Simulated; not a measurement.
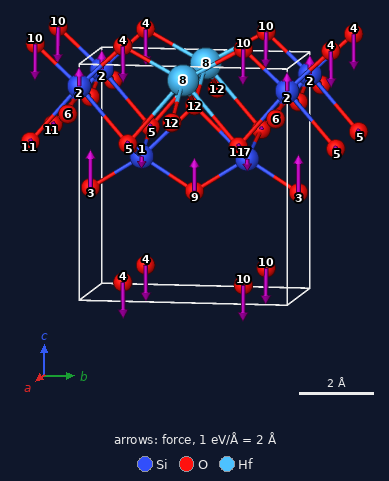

Starting geometry of solid HfSi3O8 (built on the tetragonal host type) with the computed forces as purple arrows. The picture is a ball-and-stick view of the cell of the calculation, seen slightly off an axis.

Computed with DFT, r2SCAN, plane waves, PAW. Set-up: plane-wave cutoff 500 eV; k-point mesh 6 × 4 × 4; occupations fermi dirac; smearing width 0.02 eV; no spin polarisation; cell and atoms relaxed; force threshold 0.005 eV/Å.

### Is this structure relaxed? If not, where do the atoms go?

It isn't relaxed: the largest force vector, on O3, is 0.53 eV/Å. Measured relative to the changing cell, the final displacements run against the starting forces (cosine between the two patterns −0.60). Over 12 accepted moves (15 points after the start) the energy falls by 0.198 eV per cell of the calculation. The largest force component goes from 0.53 to 0.0034 eV/Å. The pressure goes from −6.57 to −0.01 GPa. The line search rejected the trial step at point 9 of the run, counted from 0. At 2 points the geometry stayed and the basis and grid were re-selected for the new cell (energy shift of 11.3 meV per cell of the calculation at most each time). O9 moves most relative to the cell: 0.24 Å along −c. Largest moves by element: O 0.24 Å, Hf 0.16 Å, Si 0.12 Å. The volume changes by −12.1 %, with a 3.538 → 3.444 Å (−2.7 %), b 5.766 → 5.815 Å (+0.9 %), c 6.503 → 5.822 Å (−10.5 %). Some distances before and after: Hf8–Hf8 3.538 → 3.444 Å, Si2–O6 1.849 → 1.799 Å, Si1–O5 1.864 → 1.817 Å, Si2–O11 2.062 → 2.098 Å. Among the angles between lasting bonds that change: Si1–O3–Si7 116.0° → 120.9°, O12–Hf8–O12 124.7° → 120.1°, Hf8–O12–Hf8 124.7° → 120.1°. The space group stays Pmm2 (No. 25).

Timing: the r2SCAN relaxation behind this (12 atoms in its input) took 2.5 min (wall time) on one NVIDIA H100 GPU, with 2 threads of AMD EPYC 7R13 (Zen 3). The machine was shared, so the time is rough. The program was a development build.
